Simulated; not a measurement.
# Mg on the Cd site in CdSe: how the atoms around it move

Mg on the Cd site in CdSe, a crystal with space group P6₃mc: neutral, in a supercell of 72 atoms. The atoms were relaxed with PBE.

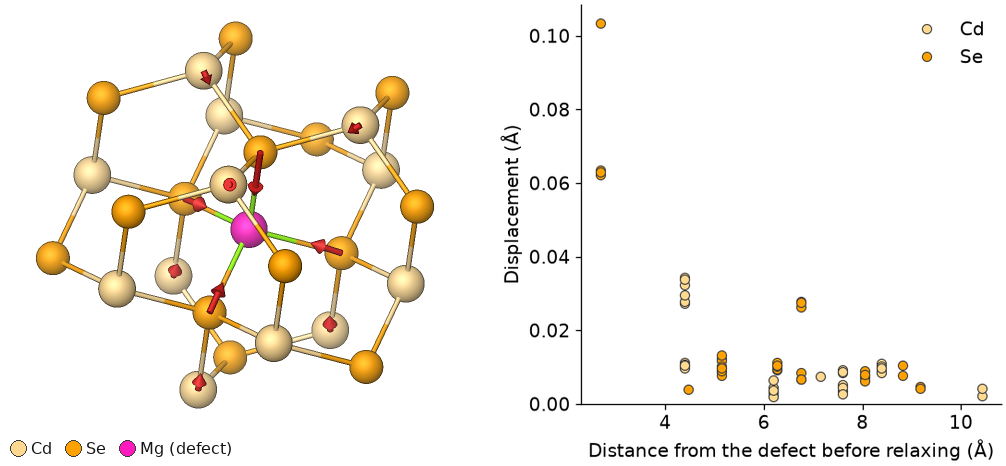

Left: the surroundings of the defect before relaxing, with arrows 15 times as long as the displacements. Right: how far each other atom moves.

The nearest neighbours of the Mg atom are four Se. Their distance from it shrinks from 2.68 to 2.61 Å on average. The largest displacement of another atom is 0.10 Å; beyond 6.6 Å, half the shortest distance between a defect and its periodic image, no atom moves by more than 0.03 Å.

Run time: 3.5 min on 4 threads of Arm Neoverse V1, shared host (relaxation of atoms, PBE, MgCd35Se36, 72 atoms, k-mesh 1×1×1, cutoff 420 eV).
